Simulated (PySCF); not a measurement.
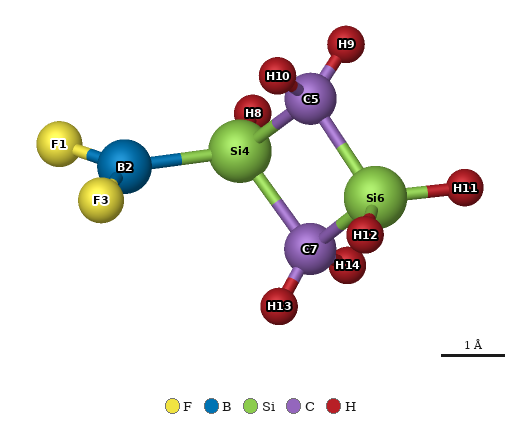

*The starting structure (ball-and-stick view, seen at a tilt; atoms are numbered from 1 in the order of the input).*

Bond lengths as drawn: B–F 1.33 to 1.35 Å, B–Si 1.94 Å, C–H 1.08 to 1.10 Å, C–Si 1.91 to 1.95 Å and H–Si 1.46 to 1.47 Å.

**Geometry relaxation, with input and output: C2H7BF2Si2 (part 1 of 2)**

C2H7BF2Si2, SMILES FB(F)[SiH]1C[SiH2]C1, computed with PBE0-D3(BJ)/def2-SVP geometry optimisation, gas phase (PySCF 2.14.0).

It belongs to a series of runs on one base structure; here: H on Si replaced by BF2.

## The input
```
{"job": {"xc": "PBE0", "basis": "def2-SVP", "d3": "d3bj", "grid": 1, "shake": 0.01, "kind": "geom"}, "charge": 0, "multiplicity": 1}
F      3.609970     0.463000    -0.267640
B      2.294910     0.775170    -0.236030
F      2.066820     2.072790    -0.396370
Si     0.896330    -0.540530     0.015530
C     -0.429680    -0.091010     1.368280
Si    -1.839100     0.109510     0.087640
C     -0.567830    -0.425090    -1.258190
H      1.356700    -1.923980     0.164040
H     -0.598820    -0.866820     2.125780
H     -0.208020     0.814340     1.955360
H     -2.962950    -0.824880     0.281430
H     -2.330420     1.473090    -0.050040
H     -0.462020     0.312880    -2.064420
H     -0.833050    -1.363550    -1.733110
```

The first line tells a small driver script what to run in PySCF; the rest is the geometry in Å.

Hardware: 1 CPU thread, shared host.

Command:
```bash
OMP_NUM_THREADS=1 python <driver script> task.json out
```

## Output
```
step   0  E = -883.08990888  max force = 0.059047
step   1  E = -883.10005776  max force = 0.005287
step   2  E = -883.10070098  max force = 0.001158
step   3  E = -883.10073706  max force = 0.000983
step   4  E = -883.10076439  max force = 0.001283
step   5  E = -883.10078837  max force = 0.001372
step   6  E = -883.10068551  max force = 0.002794
step   7  E = -883.10084256  max force = 0.001262
step   8  E = -883.10086731  max force = 0.000485
step   9  E = -883.10090026  max force = 0.000526
step  10  E = -883.10089219  max force = 0.002045
step  11  E = -883.10093565  max force = 0.001191
step  12  E = -883.10097068  max force = 0.000602
step  13  E = -883.10100185  max force = 0.000801
step  14  E = -883.10102659  max force = 0.000953
step  15  E = -883.10105916  max force = 0.000795
step  16  E = -883.10110001  max force = 0.000379
step  17  E = -883.10115987  max force = 0.000308
step  18  E = -883.10124099  max force = 0.000783
step  19  E = -883.10133753  max force = 0.001099
step  20  E = -883.10143290  max force = 0.000876
step  21  E = -883.10153648  max force = 0.000971
step  22  E = -883.10162048  max force = 0.000811
step  23  E = -883.10165937  max force = 0.001032
step  24  E = -883.10169466  max force = 0.000561
step  25  E = -883.10171660  max force = 0.000468
step  26  E = -883.10171626  max force = 0.000383
optimisation converged
```

## Trajectory as extended XYZ (Å, eV, eV/Å), 27 frames, from step=0 to step=26
```
14
Properties=species:S:1:pos:R:3:forces:R:3 step=0 energy=-24030.10040
F     3.6100    0.4630   -0.2676   -1.0747   0.0272   0.0499
B     2.2949    0.7752   -0.2360    2.4452   1.1919  -0.2820
F     2.0668    2.0728   -0.3964   -0.2417  -0.3301   0.0543
Si    0.8963   -0.5405    0.0155   -3.0363  -0.4862   0.2282
C    -0.4297   -0.0910    1.3683    0.2827   0.3857   0.5069
Si   -1.8391    0.1095    0.0876    1.7562  -0.8323  -0.0149
C    -0.5678   -0.4251   -1.2582   -0.0455   0.6352  -0.0757
H     1.3567   -1.9240    0.1640    0.3898  -0.4260   0.0280
H    -0.5988   -0.8668    2.1258    0.0151  -0.2584   0.0077
H    -0.2080    0.8143    1.9554    0.0168   0.1228  -0.0337
H    -2.9630   -0.8249    0.2814   -0.3355  -0.1995   0.0180
H    -2.3304    1.4731   -0.0500   -0.2782   0.6807  -0.0835
H    -0.4620    0.3129   -2.0644    0.1157   0.0727  -0.1437
H    -0.8330   -1.3636   -1.7331   -0.0095  -0.5836  -0.2594
14
Properties=species:S:1:pos:R:3:forces:R:3 step=1 energy=-24030.37657
F     3.5177    0.3783   -0.6497    0.1001   0.0070   0.0467
B     2.2789    0.7134   -0.3505   -0.2719  -0.1591  -0.2008
F     1.9982    2.0059   -0.3757    0.0468   0.0543   0.0762
Si    0.7705   -0.6195   -0.0084    0.1748   0.1871   0.0864
C    -0.3328   -0.0826    1.4706   -0.0052  -0.1187  -0.2134
Si   -1.7290    0.1694    0.1976   -0.1447  -0.0037  -0.0806
C    -0.6524   -0.3978   -1.2744   -0.0280  -0.1367   0.2107
H     1.2580   -2.0284    0.0858    0.0374  -0.0106   0.0111
H    -0.5082   -0.8633    2.2261   -0.0568  -0.0823  -0.0809
H    -0.0225    0.8207    2.0137    0.0761   0.0963  -0.0896
H    -2.9188   -0.7096    0.4156   -0.0309   0.0186   0.0442
H    -2.1768    1.5897    0.0667   -0.0076   0.0068   0.0434
H    -0.5115    0.3451   -2.0708    0.0939   0.0973   0.0260
H    -0.9777   -1.3360   -1.7558    0.0160   0.0438   0.1206
14
Properties=species:S:1:pos:R:3:forces:R:3 step=2 energy=-24030.39407
F     3.5181    0.3896   -0.6563    0.0363  -0.0401  -0.0183
B     2.2700    0.7143   -0.3777   -0.0281  -0.0074   0.0137
F     2.0016    2.0103   -0.3664   -0.0251   0.0265   0.0129
Si    0.7781   -0.6183   -0.0136    0.0288   0.0562   0.0144
C    -0.3297   -0.0872    1.4516    0.0194  -0.0047   0.0452
Si   -1.7417    0.1691    0.2011   -0.0120  -0.0191  -0.0467
C    -0.6564   -0.4045   -1.2577   -0.0596  -0.0285  -0.0166
H     1.2777   -2.0241    0.0845    0.0349   0.0089  -0.0023
H    -0.5055   -0.8723    2.2029   -0.0135  -0.0170  -0.0230
H    -0.0104    0.8220    1.9831    0.0207   0.0077  -0.0166
H    -2.9345   -0.7025    0.4391   -0.0073   0.0203   0.0126
H    -2.1852    1.5923    0.0827   -0.0089  -0.0053   0.0148
H    -0.5071    0.3410   -2.0528    0.0283   0.0050   0.0038
H    -0.9812   -1.3445   -1.7294   -0.0140  -0.0026   0.0063
14
Properties=species:S:1:pos:R:3:forces:R:3 step=3 energy=-24030.39505
F     3.5141    0.3906   -0.6663   -0.0201   0.0423  -0.0153
B     2.2674    0.7204   -0.3827   -0.0311  -0.0220   0.0248
F     1.9930    2.0156   -0.3595    0.0506  -0.0062  -0.0067
Si    0.7812   -0.6144   -0.0169   -0.0227  -0.0038  -0.0055
C    -0.3251   -0.0891    1.4497    0.0040   0.0198   0.0367
Si   -1.7432    0.1671    0.2033    0.0238  -0.0146  -0.0091
C    -0.6614   -0.4093   -1.2564   -0.0257  -0.0068  -0.0178
H     1.2928   -2.0163    0.0797    0.0258   0.0072  -0.0036
H    -0.4996   -0.8764    2.1988   -0.0038  -0.0055  -0.0111
H    -0.0028    0.8211    1.9783    0.0045  -0.0083   0.0012
H    -2.9374   -0.6996    0.4506   -0.0046   0.0088   0.0042
H    -2.1869    1.5905    0.0898   -0.0034  -0.0017   0.0035
H    -0.5110    0.3355   -2.0524    0.0084  -0.0074  -0.0015
H    -0.9875   -1.3504   -1.7249   -0.0056  -0.0020   0.0001
14
Properties=species:S:1:pos:R:3:forces:R:3 step=4 energy=-24030.39579
F     3.5061    0.4082   -0.6915   -0.0445  -0.0145  -0.0075
B     2.2609    0.7302   -0.3905    0.0453   0.0626  -0.0060
F     1.9935    2.0267   -0.3514    0.0017  -0.0107   0.0104
Si    0.7833   -0.6105   -0.0220   -0.0660  -0.0657  -0.0202
C    -0.3184   -0.0937    1.4501   -0.0079   0.0403  -0.0059
Si   -1.7440    0.1629    0.2092    0.0389  -0.0023   0.0360
C    -0.6709   -0.4183   -1.2543    0.0277   0.0207  -0.0048
H     1.3138   -2.0061    0.0698    0.0147   0.0087  -0.0027
H    -0.4908   -0.8847    2.1957    0.0062   0.0025   0.0012
H     0.0078    0.8165    1.9762   -0.0115  -0.0204   0.0213
H    -2.9408   -0.6960    0.4690   -0.0014  -0.0068  -0.0048
H    -2.1871    1.5868    0.1008    0.0062   0.0025  -0.0094
H    -0.5205    0.3245   -2.0523   -0.0163  -0.0160  -0.0083
H    -0.9992   -1.3612   -1.7179    0.0068  -0.0008   0.0007
14
Properties=species:S:1:pos:R:3:forces:R:3 step=5 energy=-24030.39645
F     3.4923    0.4203   -0.7236   -0.0352  -0.0130  -0.0104
B     2.2532    0.7415   -0.3994    0.0213   0.0612  -0.0061
F     1.9892    2.0378   -0.3382    0.0105  -0.0137   0.0136
Si    0.7838   -0.6075   -0.0272   -0.0412  -0.0705  -0.0132
C    -0.3112   -0.0974    1.4526   -0.0066   0.0321  -0.0409
Si   -1.7413    0.1595    0.2170    0.0091   0.0067   0.0438
C    -0.6780   -0.4249   -1.2519    0.0446   0.0314   0.0019
H     1.3310   -1.9972    0.0572    0.0047   0.0058   0.0032
H    -0.4805   -0.8918    2.1950    0.0059   0.0003   0.0057
H     0.0168    0.8112    1.9800   -0.0099  -0.0170   0.0259
H    -2.9395   -0.6952    0.4843    0.0013  -0.0107  -0.0066
H    -2.1837    1.5838    0.1089    0.0126   0.0037  -0.0111
H    -0.5316    0.3151   -2.0531   -0.0244  -0.0134  -0.0111
H    -1.0069   -1.3699   -1.7106    0.0073  -0.0028   0.0052
14
Properties=species:S:1:pos:R:3:forces:R:3 step=6 energy=-24030.39365
F     3.3988    0.4873   -0.9213    0.1267   0.0015  -0.0285
B     2.2094    0.8009   -0.4469   -0.0944   0.0313   0.0066
F     1.9862    2.0897   -0.2447    0.0137  -0.0353  -0.0179
Si    0.7858   -0.5939   -0.0575    0.0758  -0.0255   0.0249
C    -0.2697   -0.1190    1.4631   -0.0121  -0.0198  -0.1437
Si   -1.7262    0.1461    0.2623   -0.1236   0.0310   0.0540
C    -0.7164   -0.4561   -1.2352    0.0929   0.0644   0.0125
H     1.4166   -1.9502   -0.0160   -0.0454  -0.0160   0.0336
H    -0.4237   -0.9336    2.1858   -0.0081  -0.0083   0.0245
H     0.0698    0.7762    2.0037   -0.0031  -0.0013   0.0365
H    -2.9307   -0.6878    0.5667    0.0058  -0.0154  -0.0064
H    -2.1589    1.5734    0.1512    0.0303   0.0086  -0.0042
H    -0.5989    0.2660   -2.0568   -0.0544  -0.0014  -0.0173
H    -1.0483   -1.4138   -1.6636   -0.0042  -0.0136   0.0253
14
Properties=species:S:1:pos:R:3:forces:R:3 step=7 energy=-24030.39792
F     3.4501    0.4481   -0.8298    0.0024  -0.0079   0.0002
B     2.2348    0.7688   -0.4267   -0.0315   0.0098   0.0019
F     1.9916    2.0630   -0.2945    0.0191  -0.0181   0.0102
Si    0.7846   -0.6021   -0.0418    0.0346  -0.0018   0.0081
C    -0.2916   -0.1079    1.4584    0.0030  -0.0033  -0.0649
Si   -1.7339    0.1565    0.2414   -0.0504   0.0081   0.0165
C    -0.6968   -0.4374   -1.2426    0.0437   0.0331   0.0065
H     1.3693   -1.9775    0.0248   -0.0171  -0.0050   0.0105
H    -0.4547   -0.9133    2.1902   -0.0004  -0.0056   0.0028
H     0.0416    0.7912    1.9975    0.0008  -0.0011   0.0181
H    -2.9356   -0.6892    0.5239    0.0038  -0.0019  -0.0048
H    -2.1681    1.5832    0.1302    0.0170   0.0049  -0.0038
H    -0.5688    0.2916   -2.0566   -0.0236  -0.0034  -0.0132
H    -1.0287   -1.3897   -1.6835   -0.0015  -0.0077   0.0119
14
Properties=species:S:1:pos:R:3:forces:R:3 step=8 energy=-24030.39859
F     3.4624    0.4277   -0.8031   -0.0040  -0.0096  -0.0072
B     2.2438    0.7551   -0.4160   -0.0176   0.0010   0.0089
F     2.0048    2.0506   -0.2923    0.0132  -0.0052   0.0125
Si    0.7824   -0.6051   -0.0385    0.0196   0.0063  -0.0029
C    -0.2987   -0.1044    1.4549    0.0007   0.0008  -0.0240
Si   -1.7359    0.1645    0.2334   -0.0249   0.0012   0.0032
C    -0.6919   -0.4295   -1.2465    0.0203   0.0163   0.0021
H     1.3503   -1.9868    0.0340   -0.0072  -0.0040   0.0042
H    -0.4667   -0.9085    2.1872   -0.0021  -0.0064  -0.0015
H     0.0348    0.7932    1.9968    0.0011  -0.0021   0.0072
H    -2.9385   -0.6820    0.5087   -0.0003   0.0036  -0.0029
H    -2.1658    1.5922    0.1212    0.0106   0.0049  -0.0010
H    -0.5617    0.2992   -2.0604   -0.0093  -0.0031  -0.0080
H    -1.0255   -1.3809   -1.6886   -0.0001  -0.0036   0.0094
14
Properties=species:S:1:pos:R:3:forces:R:3 step=9 energy=-24030.39949
F     3.4710    0.3921   -0.7893   -0.0057  -0.0064  -0.0078
B     2.2565    0.7337   -0.4012    0.0042  -0.0116   0.0099
F     2.0375    2.0310   -0.2655    0.0031   0.0011   0.0106
Si    0.7775   -0.6096   -0.0370   -0.0009   0.0177  -0.0064
C    -0.3075   -0.1022    1.4501   -0.0037  -0.0001   0.0271
Si   -1.7372    0.1827    0.2240    0.0111  -0.0086  -0.0135
C    -0.6890   -0.4179   -1.2514   -0.0143  -0.0015  -0.0061
H     1.3243   -1.9994    0.0386    0.0036  -0.0025  -0.0027
H    -0.4860   -0.9081    2.1784   -0.0042  -0.0051  -0.0084
H     0.0303    0.7886    2.0009    0.0011  -0.0005  -0.0069
H    -2.9465   -0.6569    0.4908   -0.0068   0.0129  -0.0015
H    -2.1516    1.6147    0.1110    0.0021   0.0048   0.0025
H    -0.5568    0.3059   -2.0692    0.0089  -0.0015  -0.0019
H    -1.0287   -1.3694   -1.6893    0.0014   0.0013   0.0051
14
Properties=species:S:1:pos:R:3:forces:R:3 step=10 energy=-24030.39927
F     3.4894    0.2921   -0.7567   -0.0008   0.0059  -0.0002
B     2.2892    0.6706   -0.3582    0.0514  -0.0355   0.0017
F     2.1244    1.9702   -0.1846   -0.0384   0.0267  -0.0049
Si    0.7621   -0.6243   -0.0320   -0.0468   0.0149  -0.0027
C    -0.3334   -0.0991    1.4392   -0.0105   0.0000   0.1052
Si   -1.7368    0.2376    0.1966    0.0777  -0.0285  -0.0325
C    -0.6812   -0.3881   -1.2650   -0.0750  -0.0240  -0.0193
H     1.2541   -2.0342    0.0470    0.0274   0.0013  -0.0132
H    -0.5458   -0.9097    2.1538   -0.0055  -0.0023  -0.0195
H     0.0187    0.7722    2.0126    0.0013   0.0017  -0.0270
H    -2.9724   -0.5698    0.4392   -0.0174   0.0277   0.0006
H    -2.0996    1.6833    0.0837   -0.0108   0.0040   0.0062
H    -0.5346    0.3221   -2.0922    0.0411  -0.0002   0.0100
H    -1.0404   -1.3376   -1.6925    0.0063   0.0084  -0.0044
14
Properties=species:S:1:pos:R:3:forces:R:3 step=11 energy=-24030.40045
F     3.4835    0.3199   -0.7636   -0.0086   0.0076   0.0049
B     2.2789    0.6858   -0.3665    0.0294  -0.0215  -0.0052
F     2.0949    1.9848   -0.2043   -0.0112   0.0093   0.0011
Si    0.7655   -0.6236   -0.0316   -0.0293  -0.0037   0.0035
C    -0.3287   -0.1035    1.4433   -0.0052   0.0056   0.0613
Si   -1.7346    0.2271    0.2013    0.0453  -0.0181  -0.0174
C    -0.6819   -0.3973   -1.2619   -0.0435  -0.0064  -0.0156
H     1.2736   -2.0283    0.0454    0.0179   0.0038  -0.0093
H    -0.5362   -0.9133    2.1598   -0.0048  -0.0018  -0.0147
H     0.0218    0.7720    2.0108   -0.0005  -0.0004  -0.0127
H    -2.9699   -0.5797    0.4479   -0.0129   0.0193  -0.0009
H    -2.1026    1.6717    0.0891   -0.0031   0.0033   0.0018
H    -0.5328    0.3160   -2.0860    0.0236  -0.0013   0.0038
H    -1.0377   -1.3462   -1.6930    0.0029   0.0045  -0.0007
14
Properties=species:S:1:pos:R:3:forces:R:3 step=12 energy=-24030.40141
F     3.4845    0.3121   -0.7494   -0.0107   0.0067   0.0092
B     2.2781    0.6744   -0.3549    0.0099  -0.0058  -0.0108
F     2.0879    1.9732   -0.1950    0.0057   0.0020   0.0031
Si    0.7620   -0.6335   -0.0264   -0.0196  -0.0309   0.0107
C    -0.3369   -0.1101    1.4446    0.0031   0.0161   0.0172
Si   -1.7286    0.2416    0.1921    0.0159  -0.0089  -0.0016
C    -0.6772   -0.3970   -1.2649   -0.0150   0.0102  -0.0105
H     1.2670   -2.0396    0.0488    0.0140   0.0068  -0.0063
H    -0.5574   -0.9203    2.1565   -0.0051  -0.0025  -0.0099
H     0.0192    0.7615    2.0143   -0.0021  -0.0042   0.0027
H    -2.9810   -0.5411    0.4300   -0.0082   0.0110  -0.0016
H    -2.0726    1.6924    0.0807    0.0042   0.0018  -0.0029
H    -0.5119    0.3142   -2.0877    0.0091  -0.0030  -0.0010
H    -1.0394   -1.3424   -1.6979   -0.0011   0.0007   0.0018
14
Properties=species:S:1:pos:R:3:forces:R:3 step=13 energy=-24030.40226
F     3.4878    0.2872   -0.7219   -0.0036  -0.0032   0.0061
B     2.2799    0.6487   -0.3329   -0.0154   0.0144  -0.0033
F     2.0893    1.9476   -0.1702    0.0131  -0.0056   0.0013
Si    0.7540   -0.6515   -0.0185   -0.0058  -0.0412   0.0097
C    -0.3522   -0.1187    1.4448    0.0128   0.0220  -0.0324
Si   -1.7189    0.2702    0.1754   -0.0178   0.0059   0.0107
C    -0.6698   -0.3923   -1.2712    0.0171   0.0160   0.0018
H     1.2485   -2.0616    0.0540    0.0091   0.0071  -0.0013
H    -0.5967   -0.9291    2.1479   -0.0070  -0.0057  -0.0030
H     0.0138    0.7439    2.0214   -0.0018  -0.0081   0.0180
H    -2.9989   -0.4720    0.3970   -0.0008   0.0021  -0.0011
H    -2.0197    1.7306    0.0641    0.0106   0.0016  -0.0056
H    -0.4787    0.3139   -2.0927   -0.0047  -0.0032  -0.0056
H    -1.0448   -1.3315   -1.7064   -0.0058  -0.0021   0.0047
```

The PBE0-D3(BJ)/def2-SVP geometry optimisation behind this (14 atoms in its input) needed 4 min on one thread of Arm Neoverse V2, with a peak memory of 0.62 GiB. The machine was shared, so the time is rough.
